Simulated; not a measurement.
# ScAlN₂: infrared lines

ScAlN₂ in the trigonal space group P3m1, a = 3.328 Å and c = 5.099 Å. Zone-centre modes computed with PBEsol by linear response, at the computed lattice constants. Each line is drawn with a width of 6 cm⁻¹, chosen for the plot; the lines are those of transverse modes, and the longitudinal ones of polar modes lie higher.

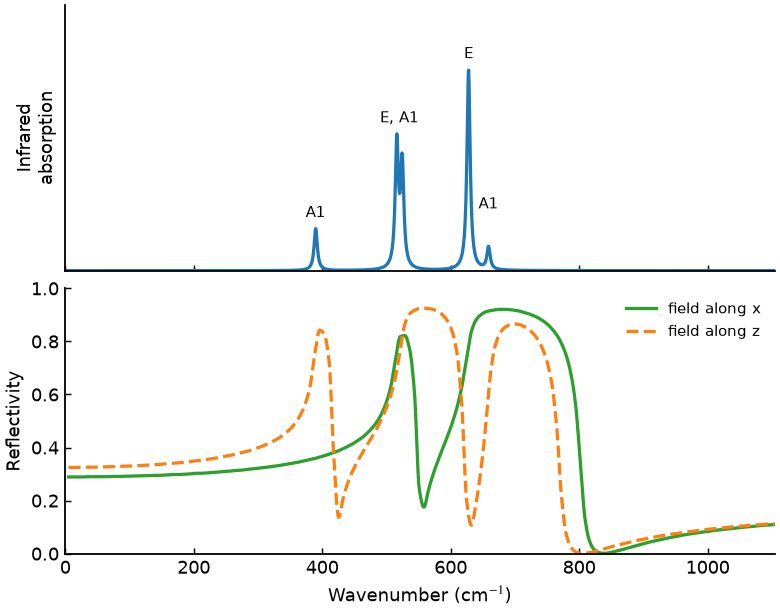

**At which wavenumber is the strongest infrared line?** 627.7 cm⁻¹.

**How many lines does the infrared spectrum show, counting those above 3 % of the strongest?** Five, although there are 9 optical modes at the zone centre.

With the field along x more than 80 % of the light is reflected from about 520 to 530 cm⁻¹ and from about 630 to 770 cm⁻¹: reststrahlen bands. The reflectivity treats each mode as an oscillator whose damping is assumed to be 2 % of its frequency.

The structure was drawn up for calculations; no measured crystal of this kind stands behind it.

Run time: 31 s on 8 threads of Arm Neoverse V2, shared host (DFPT phonons, PBEsol, ScAlN2, 4 atoms, k-mesh 9×9×6, cutoff 420 eV).
